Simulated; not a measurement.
# I(V) of Mo(110) / 5.5 Å vacuum / W(110)

Do two unlike metals across vacuum rectify? Test case: Mo(110) / 5.5 Å vacuum / W(110).

Calculated with an electronic-structure code; plane-wave DFT, PBE, PAW files; density and current solved under bias between two reservoirs (Landauer), atoms on ideal sites; PAW set soft_1.

## (1) The structure

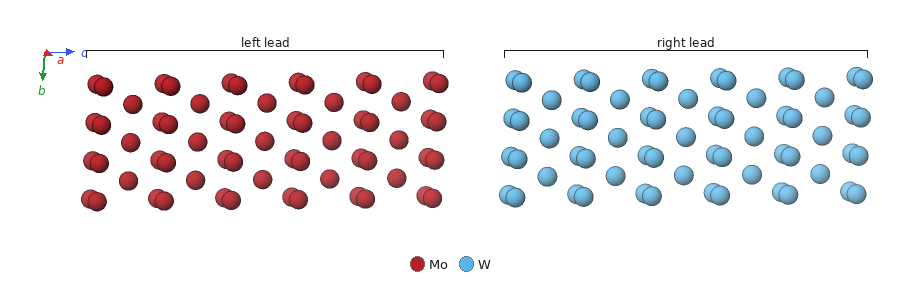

The starting structure, seen from the side, with the c axis across the page (molybdenum red, tungsten blue). 1×3×1 cells are drawn. Some periodic images of atoms are drawn too.

The cell holds 22 atoms: 11 Mo and 11 W. Its edges and angles: a = 2.725 Å, b = 2.725 Å, c = 64.385 Å, α = 90.0°, β = 90.0°, γ = 109.5°. It derives from Mo and W. Regions: left lead, 11 atoms (11 Mo); right lead, 11 atoms (11 W). Vacuum lies along c.

## (2) Under bias

The density is solved on a 8×8 mesh with one point along the slab's normal, since vacuum closes the cell; the transmission takes a finer 16×16 mesh, because tunnelling weighs small parts of the zone. The current is taken at 300 K, and the energy step of 0.036 eV resolves that Fermi function; the density is filled with the wider smearing of 0.1 eV, which the coarser mesh needs. The outer part of each lead acts as a reservoir. Both signs of the bias are run because the two electrodes differ.

The input, input.yaml:

```yaml
crystal:
  lattice:
    - [1.5735, -2.2252650404, 0.0]
    - [1.5735, 2.2252650404, 0.0]
    - [0.0, 0.0, 64.3850356013]
  atoms:
    - { symbol: Mo, position: [0.0, 0.0, 0.1087209153] }
    - { symbol: Mo, position: [0.5, 0.5, 0.1432827513] }
    - { symbol: Mo, position: [0.0, 0.0, 0.1778445872] }
    - { symbol: Mo, position: [0.5, 0.5, 0.2124064232] }
    - { symbol: Mo, position: [0.0, 0.0, 0.2469682592] }
    - { symbol: Mo, position: [0.5, 0.5, 0.2815300952] }
    - { symbol: Mo, position: [0.0, 0.0, 0.3160919312] }
    - { symbol: Mo, position: [0.5, 0.5, 0.3506537672] }
    - { symbol: Mo, position: [0.0, 0.0, 0.3852156032] }
    - { symbol: Mo, position: [0.5, 0.5, 0.4197774391] }
    - { symbol: Mo, position: [0.0, 0.0, 0.4543392751] }
    - { symbol: W, position: [0.0, 0.0, 0.5397628514] }
    - { symbol: W, position: [0.5, 0.5, 0.5749144747] }
    - { symbol: W, position: [0.0, 0.0, 0.6100660981] }
    - { symbol: W, position: [0.5, 0.5, 0.6452177214] }
    - { symbol: W, position: [0.0, 0.0, 0.6803693447] }
    - { symbol: W, position: [0.5, 0.5, 0.7155209681] }
    - { symbol: W, position: [0.0, 0.0, 0.7506725914] }
    - { symbol: W, position: [0.5, 0.5, 0.7858242147] }
    - { symbol: W, position: [0.0, 0.0, 0.8209758381] }
    - { symbol: W, position: [0.5, 0.5, 0.8561274614] }
    - { symbol: W, position: [0.0, 0.0, 0.8912790847] }
kpoints:
  mp_grid: { grid: [8, 8, 1] }
hamiltonian:
  xc: pbe
  pseudopotentials: { kind: paw, paw: { folder: soft_1 } }
scf:
  occupations: { method: fermi_dirac, width: 0.1 }
  max_iter: 80
output:
  current_voltage:
    leads: [[4, 6], [15, 17]]
    bias: [0.8, -0.8, 1.6, -1.6]
    kmesh: [16, 16]
    de: 0.036
    electrode_ends: [10, 11]
  write_potential: true
  write_density: true
  volumetric_format: npy
  elf: true
```

Launch:

```console
dft run input.yaml --threads 4 --pin off --max-ram 15360MiB --backend cpu --events-out ev --progress --plain --runs-dir out
```

Numbers of over 12 decimals in the logs are rounded to 6 here.

The program printed:

```text
Engine: dft, aarch64-unknown-linux-gnu
Pseudopotentials: kind: paw
Pseudopotential: Mo, paw, valence charge 14, recommended cutoff 420 eV (normal), soft_1/Mo.paw
Pseudopotential: W, paw, valence charge 14, recommended cutoff 420 eV (normal), soft_1/W.paw
Functional definition: PBE
  parameter kappa = 0.804
  parameter beta = 0.066725
  exchange = pbe_x(kappa = kappa, mu = beta*pi^2/3)
  correlation = pbe_c(beta = beta)
Crystal: 22 atoms, lattice volume = 450.883 Å³
Basis set: ecut = 420 eV, 8965 PW (Γ)
Bands: 185, of which v1, the nominal top of the filled ones, is band 154 counted from 1 (153 counted from 0)
Symmetry: 4 space group operations
Space group: Cmm2 (ITA 35), of the structure as read, at distance tolerance 7.7e-5 Å
k-points: 21 of 64
Non-local potential: Mo, projectors of the file, l = 0: 3, l = 1: 2, l = 2: 2, l = 3: 1
Non-local potential: W, projectors of the file, l = 0: 3, l = 1: 2, l = 2: 2, l = 3: 1
PAW form: soft (Blöchl's): semilocal exchange-correlation on the pseudo side does not see the compensation charge
PAW one-centre angular grid: Mo, 590 points (default); XC on 64 Gauss nodes
PAW one-centre angular grid: W, 590 points (default); XC on 64 Gauss nodes
Initial wavefunctions: pseudopotential atomic-orbital guess
Functional: x = pbe(κ = 0.804, μ = 0.219515), c = pbe(β = 0.066725)
SCF iter   1: F=—  HF=-168768.860734 eV  |F-HF|=—  |Δ(HF+E_count)|=         —  Δρ=8.28e-2  dr2=8.18e2  ethr=3.10e-3  ⟨swp⟩=8.5  Hψ=17361  notcnv=0  defer=7
preconditioner: auto → LDOS  [metal: Δε(μ)=0.004 eV  Ē_g=4.997 eV  σ=0.100 eV  W_gap=0.01  n_scr=112 (ndim 8)  ℏωp=20.1 eV  f_vac=0.193  D(μ)=12.60/eV (n_scr^D=46)  β→1.0]
SCF iter   2: F=—  HF=-168760.751886 eV  |F-HF|=—  |Δ(HF+E_count)|=    8.11e0  Δρ=5.10e-2  dr2=9.01e1  ethr=3.10e-3  ⟨swp⟩=4.6  Hψ=10746  notcnv=0  defer=19
SCF iter   3: F=—  HF=-168756.726343 eV  |F-HF|=—  |Δ(HF+E_count)|=    4.03e0  Δρ=1.08e-2  dr2=1.29e0  ethr=3.10e-3  ⟨swp⟩=3.5  Hψ=9262  notcnv=0  defer=15
SCF iter   4: F=—  HF=-168756.459736 eV  |F-HF|=—  |Δ(HF+E_count)|=   2.67e-1  Δρ=2.78e-3  dr2=2.14e-1  ethr=4.19e-4  ⟨swp⟩=3.3  Hψ=7888  notcnv=0  defer=15
SCF iter   5: F=—  HF=-168756.461064 eV  |F-HF|=—  |Δ(HF+E_count)|=   1.33e-3  Δρ=1.33e-3  dr2=2.26e-2  ethr=6.94e-5  ⟨swp⟩=2.1  Hψ=5348  notcnv=0  defer=15
SCF iter   6: F=—  HF=-168756.460677 eV  |F-HF|=—  |Δ(HF+E_count)|=   3.87e-4  Δρ=3.47e-4  dr2=1.42e-3  ethr=7.35e-6  ⟨swp⟩=2.3  Hψ=5390  notcnv=0  defer=15
SCF iter   7: F=—  HF=-168756.460833 eV  |F-HF|=—  |Δ(HF+E_count)|=   1.55e-4  Δρ=1.50e-4  dr2=2.84e-4  ethr=4.61e-7  ⟨swp⟩=2.7  Hψ=6188  notcnv=0  defer=15
SCF iter   8: F=—  HF=-168756.460882 eV  |F-HF|=—  |Δ(HF+E_count)|=   4.98e-5  Δρ=5.01e-5  dr2=3.43e-5  ethr=9.23e-8  ⟨swp⟩=2.3  Hψ=5496  notcnv=0  defer=15
SCF iter   9: F=—  HF=-168756.461673 eV  |F-HF|=—  |Δ(HF+E_count)|=   7.91e-4  Δρ=1.83e-5  dr2=4.25e-6  ethr=1.11e-8  ⟨swp⟩=3.0  Hψ=6649  notcnv=0  defer=15
SCF iter  10: F=—  HF=-168756.461673 eV  |F-HF|=—  |Δ(HF+E_count)|=   4.35e-8  Δρ=7.05e-6  dr2=7.91e-7  ethr=1.38e-9  ⟨swp⟩=2.7  Hψ=5943  notcnv=0  defer=15
SCF iter  11: F=—  HF=-168756.461673 eV  |F-HF|=—  |Δ(HF+E_count)|=   7.27e-8  Δρ=2.52e-6  dr2=1.11e-7  ethr=2.57e-10  ⟨swp⟩=2.6  Hψ=5702  notcnv=0  defer=15
SCF iter  12: F=-168756.461673 eV  HF=-168756.461673 eV  |F-HF|=8.82e-9  |Δ(HF+E_count)|=   1.11e-8  Δρ=1.02e-6  dr2=1.63e-8  ethr=3.25e-11  ⟨swp⟩=9.9  Hψ=10954  notcnv=0
SCF 1 converged in 12 iterations: F = -168756.461673 eV  dr2 = 1.63e-8
  greatest PAW one-centre occupation: 0.999 electrons in one spin orbital (limit 2), on the W atom at site 14 (counted from 0), in its partial waves of l = 0
bias +0 V, iteration  1: dr2 1.33e-2 eV, mean Fermi level 15.6343 eV
bias +0 V, iteration  2: dr2 1.90e-3 eV, mean Fermi level 15.6365 eV
bias +0 V, iteration  3: dr2 1.86e-4 eV, mean Fermi level 15.6364 eV
bias +0 V, iteration  4: dr2 5.92e-6 eV, mean Fermi level 15.6367 eV
bias +0 V, iteration  5: dr2 7.03e-7 eV, mean Fermi level 15.6368 eV
bias +0 V, iteration  6: dr2 8.65e-8 eV, mean Fermi level 15.6369 eV
bias +0.8 V, iteration  1: dr2 6.04e2 eV, mean Fermi level 15.5444 eV
bias +0.8 V, iteration  2: dr2 5.42e1 eV, mean Fermi level 15.6079 eV
bias +0.8 V, iteration  3: dr2 6.69e0 eV, mean Fermi level 15.6290 eV
bias +0.8 V, iteration  4: dr2 1.82e-1 eV, mean Fermi level 15.6373 eV
bias +0.8 V, iteration  5: dr2 2.86e-3 eV, mean Fermi level 15.6382 eV
bias +0.8 V, iteration  6: dr2 2.03e-4 eV, mean Fermi level 15.6383 eV
bias +0.8 V, iteration  7: dr2 2.49e-5 eV, mean Fermi level 15.6383 eV
bias +0.8 V, iteration  8: dr2 1.00e-5 eV, mean Fermi level 15.6382 eV
bias +0.8 V, iteration  9: dr2 5.53e-7 eV, mean Fermi level 15.6382 eV
bias +0.8 V, iteration 10: dr2 5.54e-8 eV, mean Fermi level 15.6382 eV
bias -0.8 V, iteration  1: dr2 6.08e-1 eV, mean Fermi level 15.6428 eV
bias -0.8 V, iteration  2: dr2 9.99e-2 eV, mean Fermi level 15.6453 eV
bias -0.8 V, iteration  3: dr2 1.27e-2 eV, mean Fermi level 15.6473 eV
bias -0.8 V, iteration  4: dr2 3.58e-3 eV, mean Fermi level 15.6484 eV
bias -0.8 V, iteration  5: dr2 1.82e-4 eV, mean Fermi level 15.6486 eV
bias -0.8 V, iteration  6: dr2 3.09e-5 eV, mean Fermi level 15.6488 eV
bias -0.8 V, iteration  7: dr2 1.96e-5 eV, mean Fermi level 15.6487 eV
bias -0.8 V, iteration  8: dr2 4.68e-7 eV, mean Fermi level 15.6487 eV
bias -0.8 V, iteration  9: dr2 2.03e-7 eV, mean Fermi level 15.6486 eV
bias -0.8 V, iteration 10: dr2 1.76e-8 eV, mean Fermi level 15.6486 eV
bias +1.6 V, iteration  1: dr2 6.61e0 eV, mean Fermi level 15.6325 eV
bias +1.6 V, iteration  2: dr2 3.23e-1 eV, mean Fermi level 15.6362 eV
bias +1.6 V, iteration  3: dr2 7.54e-2 eV, mean Fermi level 15.6384 eV
bias +1.6 V, iteration  4: dr2 2.20e-3 eV, mean Fermi level 15.6397 eV
bias +1.6 V, iteration  5: dr2 1.40e-4 eV, mean Fermi level 15.6394 eV
bias +1.6 V, iteration  6: dr2 3.00e-5 eV, mean Fermi level 15.6396 eV
bias +1.6 V, iteration  7: dr2 7.51e-6 eV, mean Fermi level 15.6397 eV
bias +1.6 V, iteration  8: dr2 9.59e-7 eV, mean Fermi level 15.6397 eV
bias +1.6 V, iteration  9: dr2 8.51e-8 eV, mean Fermi level 15.6397 eV
bias -1.6 V, iteration  1: dr2 2.22e0 eV, mean Fermi level 15.6458 eV
bias -1.6 V, iteration  2: dr2 3.42e-1 eV, mean Fermi level 15.6479 eV
bias -1.6 V, iteration  3: dr2 1.79e-2 eV, mean Fermi level 15.6502 eV
bias -1.6 V, iteration  4: dr2 1.29e-3 eV, mean Fermi level 15.6504 eV
bias -1.6 V, iteration  5: dr2 4.13e-4 eV, mean Fermi level 15.6497 eV
bias -1.6 V, iteration  6: dr2 9.06e-6 eV, mean Fermi level 15.6500 eV
bias -1.6 V, iteration  7: dr2 4.88e-6 eV, mean Fermi level 15.6501 eV
bias -1.6 V, iteration  8: dr2 4.98e-7 eV, mean Fermi level 15.6501 eV
bias -1.6 V, iteration  9: dr2 2.06e-8 eV, mean Fermi level 15.6501 eV
transmission: 287 of 2847 steps passed
transmission: 570 of 2847 steps passed
[...]
transmission: 2920 of 2920 steps passed
WARN: The output density's exchange-correlation potential varies sharply where the density is thin. Do not read a vacuum level from v_tot or v_xc, or from such a field of the output density. On a cell that repeats whose density bears no net charge and no dipole along the vacuum's axis use v_es (v_loc + v_h of the components); under efield.dipole_correction with no amplitude use v_es + v_field, which holds any externa [...]
SCF converged after 12 iterations
Free energy (F): -168756.461673 eV
Harris-Foulkes:  -168756.461673 eV  (|F-HF|=8.82e-9)
Internal energy: -168755.988279 eV  (E = F + TS)
E sigma→0 (E₀):  -168756.224976 eV
Entropy (-TS):   -0.473395 eV (-21.518 meV/atom)
Fermi energy:    15.634728 eV
--- Per-component energies (eV) ---
  E_band       = -3388.307689
  E_kinetic    = 9272.860808
  E_local      = -368220.731831  (includes V_loc(G=0)·N_el)
  E_nonlocal   = 1352.588870
  E_hartree    = 181352.775139
  E_xc         = -4877.196233
  E_vxc        = -4953.373911  (∫ρ·V_xc dr)
  E_paw        = -129686.482442  (= ΣΔE_a)
  E_vpaw       = -3545.222465  (= ΣTr[D̂ρ^β])
  E_aug_tail   = 0.002153  (compensation charges beyond the density's cutoff)
  E_ewald      = 142050.195257
  E_smearing   = -0.473395  (= −TS)
  E_closure    = -0.000000  (closes the sum)
  Σ components = -168756.461673   (vs F -168756.461673, Δ=0.00e0)
--- Band table (eV; the first three rows and the last of 21) ---
  k-point 0: bands = [... 150 lower, 14.7234, 14.9208, 14.9650, 14.9720, 15.3307, 15.3770, 15.4919, 15.5704, ... 27 higher]
  k-point 1: bands = [... 150 lower, 14.8037, 14.8235, 14.9294, 15.0325, 15.1033, 15.1899, 15.2955, 15.3681, ... 27 higher]
  k-point 2: bands = [... 150 lower, 14.1417, 14.1854, 14.3661, 14.3991, 16.0415, 16.1112, 16.3354, 16.3630, ... 27 higher]
  k-point 20: bands = [... 150 lower, 16.4155, 16.4321, 16.6540, 16.6777, 16.8844, 16.9038, 17.0265, 17.0683, ... 27 higher]
--- Current–voltage curve ---
  leads      : [4, 6] from 7.00 to 29.25 and [15, 17] from 34.75 to 57.39 Å, reservoirs outside 21.16 and 42.98
  electrodes : end at 29.25 and 34.75 Å
  density    : 358 bands, filled at a thermal energy of 1.000e-1 eV; current at 300 K
  bias (V)   current (A)   every other point   every other energy   edges, levels   drop (V)   electrons moved   misfit (meV)   iterations
        +0      0.0000e0            0.0000e0             0.0000e0        0.0000e0     +0.000            0.00e0           79.1   6
      +0.8     3.5668e-6           3.8968e-6            3.5639e-6       3.3661e-8     +0.744           1.03e-2           90.4   10
      -0.8    -4.2049e-6          -4.2208e-6           -4.2109e-6       7.2305e-8     -0.730          -7.72e-3          108.8   10
      +1.6     5.7069e-6           5.3218e-6            5.7235e-6       4.5421e-8     +1.501           2.12e-2          107.8   9
      -1.6    -7.2736e-6          -7.0135e-6           -7.2976e-6       2.4701e-6     -1.486          -1.80e-2          115.9   9
  At 0 V the conductance is 6.1759e-6 S, 8.8191e13 S/m².
```

It took 37 min on 4 threads of Arm Neoverse V1, shared host; peak memory 5.7 GiB; 2.1 h of CPU time.

Reading the cycles: dr2 is the Hartree energy of the density residual (eV), the measure of convergence; HF is the Harris–Foulkes estimate of the energy, which meets the free energy F at convergence.

Numbers from this step:

```yaml
free_energy: -168756.4617 eV
energy_at_zero_smearing: -168756.2250 eV
fermi_energy: 15.63 eV
conductance_at_0_v: 8.82e13 S/m²
conductance_at_0_v_per_cell: 0.07971 G₀
current_at_0p8_v: 3.57e-6 A
voltage_drop_at_0p8_v: 0.7436 V
current_at_minus_0p8_v: -4.20e-6 A
voltage_drop_at_minus_0p8_v: -0.7303 V
current_at_1p6_v: 5.71e-6 A
voltage_drop_at_1p6_v: 1.501 V
current_at_minus_1p6_v: -7.27e-6 A
voltage_drop_at_minus_1p6_v: -1.486 V
cell_area: 7.003 Å²
i_v_at_the_lowest_positive_bias_per_cell: 0.05754 G₀
```

Cell area 7.003 Å². Current through one cell, I against bias:

```
bias (V)  current through one cell, I (μA)
   -1.60                             -7.27
   -0.80                             -4.20
    0.00                                 0
    0.80                              3.57
    1.60                              5.71
```

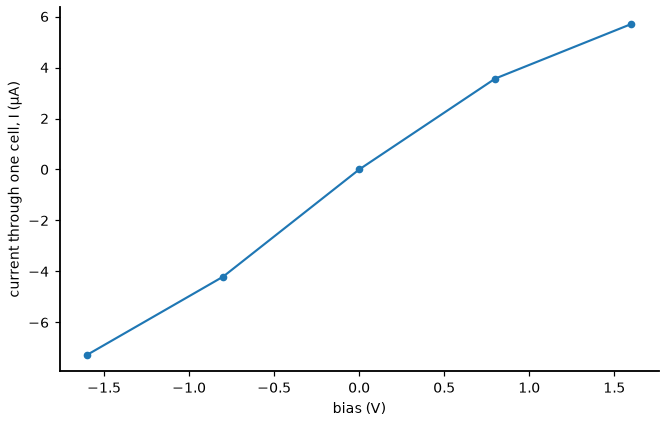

Current through one cell, I against bias.

Curves for up to five of the biases; the window between the two Fermi levels is ±V/2. Transmission per spin, zone mean against energy, zero at the mean Fermi level; read off at these points:

```
energy (eV)     0 V   0.8 V  -0.8 V   1.6 V  -1.6 V
      -1.00       -       -       -  0.0326  0.0628
      -0.80       -       -       -  0.0474   0.107
      -0.65       -  0.0453  0.0623  0.0787  0.0911
      -0.60       -  0.0371  0.0666  0.0707  0.0873
      -0.40       -  0.0481  0.0600  0.0445  0.0634
      -0.25  0.0766  0.0563  0.0566  0.0292  0.0562
      -0.20  0.0700  0.0507  0.0698  0.0284  0.0490
      -0.11  0.0847  0.0438  0.0852  0.0271  0.0383
       0.00  0.0694  0.0483  0.0792  0.0293  0.0426
       0.20   0.109  0.0632  0.0643  0.0307  0.0691
       0.32       -  0.0932  0.0586  0.0401  0.0544
       0.40       -  0.0873  0.0635  0.0441  0.0466
       0.50       -  0.0858  0.0779  0.0454  0.0405
       0.60       -  0.0551  0.0635  0.0514  0.0410
       0.65       -  0.0554  0.0568  0.0811  0.0374
       0.80       -       -       -  0.0631  0.0453
       1.00       -       -       -  0.0462  0.0291
```

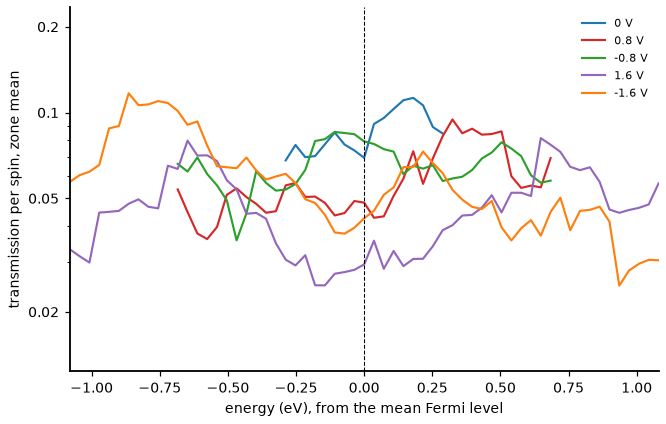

Transmission per spin, zone mean against energy.

The open channels of the leads at 0 V, zone mean by energy, zero at the Fermi level:

```
energy (eV)  channels left  channels right
     -0.288          0.977           0.656
     -0.252          0.961           0.672
     -0.216          0.977           0.703
     -0.180           1.04           0.656
     -0.144           1.02           0.672
     -0.108           1.13           0.672
     -0.072           1.12           0.664
     -0.036           1.10           0.695
      0.000           1.10           0.719
      0.036           1.09            0.75
      0.072           1.07           0.820
      0.108           1.09           0.805
      0.144           1.12           0.867
      0.180           1.12           0.887
      0.216           1.18           0.977
      0.252           1.20           0.961
      0.288           1.32            1.01
```

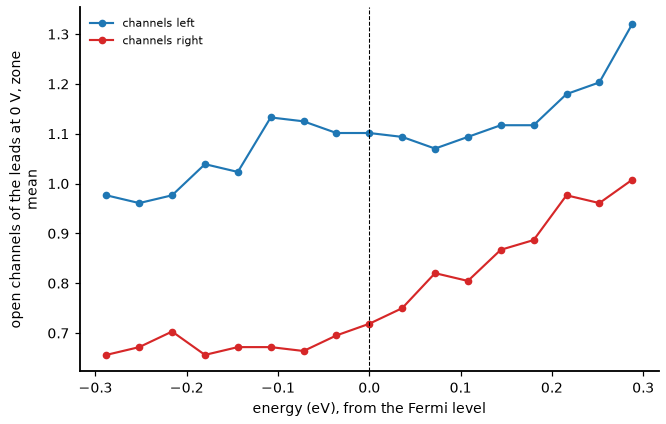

Open channels of the leads at 0 V, zone mean, plotted against energy.

Table of Hartree potential energy less that at 0 V, planar mean by z:

```
z (Å)  0.8 V (eV)  -0.8 V (eV)  1.6 V (eV)  -1.6 V (eV)
    0     0.00279      0.00703     0.00854      0.00567
   10       0.402       -0.388       0.804       -0.787
   20       0.382       -0.363       0.770       -0.742
   30       0.376       -0.337       0.711       -0.740
   40      -0.363        0.344      -0.736        0.719
   50      -0.387        0.400      -0.779        0.794
   60      -0.341        0.352      -0.680        0.696
```

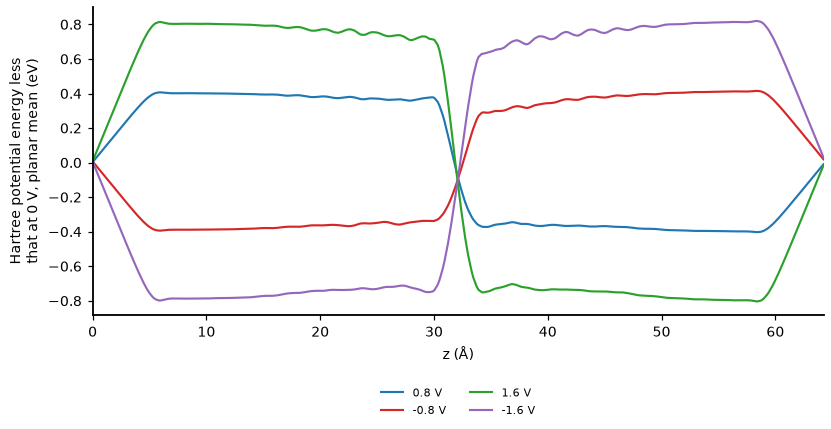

Hartree potential energy less that at 0 V, planar mean, plotted against z.

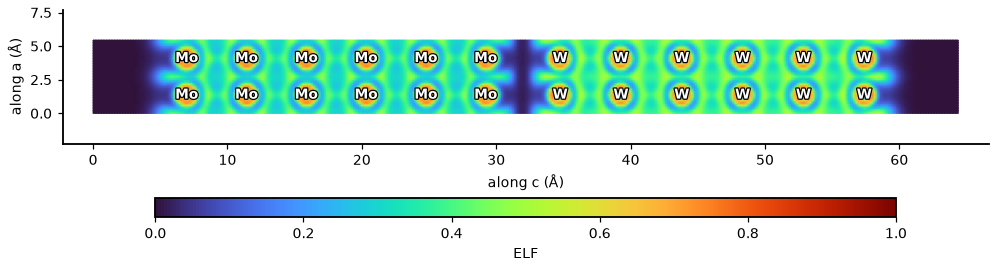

ELF in the ca plane at fractional y = 0.000, with atoms of Mo and W within 0.2 Å of it. It is the smooth field of the valence electrons, not physical close to the nuclei. The map starts off the cell's origin, so that atoms lie inside it.

(Continued in part 2 of 2.)

[Logs are printed without paths, hosts, clocks, repeated set-up lines and the standing remarks that a program may print on its own settings, such as how far it seeks lower states.]

[Hosts, paths, dates, database ids (printed as entryN), source tags and the programs' standing remarks are cut or masked in the printed files.]
